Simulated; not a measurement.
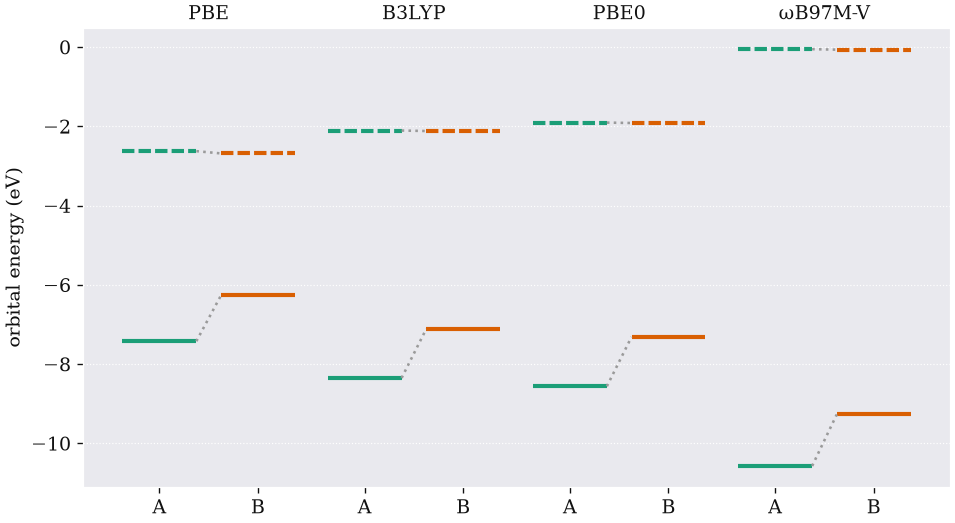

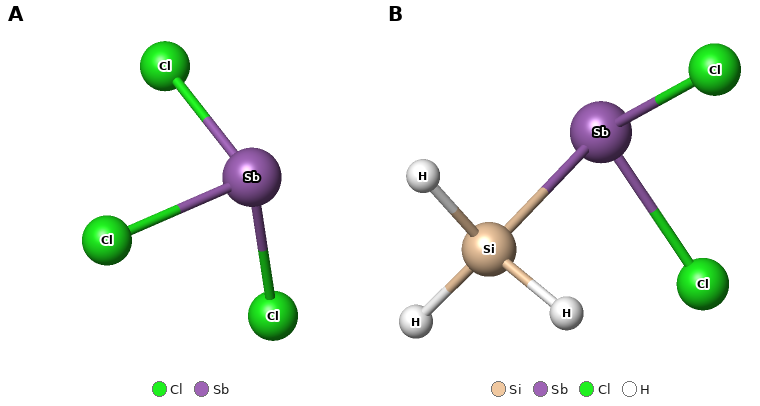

One change: A, SbCl₃ (SMILES [Cl][Sb]([Cl])[Cl]), becomes B, SiSbH₃Cl₂ (SMILES [SiH3][Sb]([Cl])[Cl]). Cl on Sb is replaced by SiH₃. HOMO (solid) and LUMO (dashed) computed in def2-TZVPP at PBE0-D4/def2-TZVP geometries, both minima by their frequencies, gas phase.

### What does the change do to HOMO and LUMO?

PBE: the HOMO rises by 1.16 eV, the LUMO falls by 0.06 eV, and the separation goes from 4.80 to 3.58 eV. B3LYP: the HOMO rises by 1.24 eV, the LUMO hardly moves, and the separation goes from 6.24 to 4.99 eV. PBE0: the HOMO rises by 1.25 eV, the LUMO hardly moves, and the separation goes from 6.65 to 5.40 eV. ωB97M-V: the HOMO rises by 1.30 eV, the LUMO hardly moves, and the separation goes from 10.52 to 9.21 eV.

### Do the functionals agree on the effect?

They agree on the direction for both levels; the HOMO shift lies between 1.16 and 1.30 eV and the LUMO shift between −0.06 and −0.01 eV, while the separations themselves differ by up to 5.7 eV between functionals.

Known limits of this run: core potentials past krypton; spin-orbit coupling is left out, and with Sb it can shift these values.
